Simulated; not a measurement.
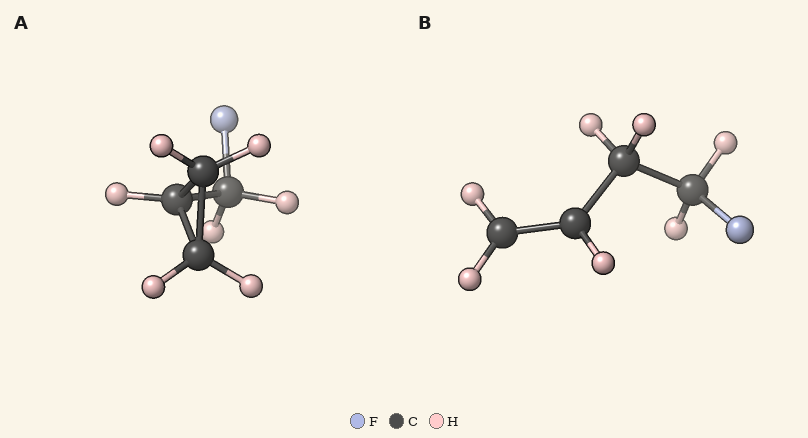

Depth is shown by fading: the farther an atom, the more it takes the colour of the background. Computed geometry: PBE0-D4/def2-TZVP optimisation. No frequency run is at hand to confirm it as a minimum.

> Are A and B the same structure? If not, how do they differ?

No. They are constitutional isomers of C4H7F: A is FCC1CC1, B is C=CCCF

Of two timed runs behind this (PBE0-D4/def2-TZVP relaxation), the shorter took 20 s of wall time and the longer 21 s, on 4 threads of Arm Neoverse V1 or Arm Neoverse V2. Shared hosts; development build.
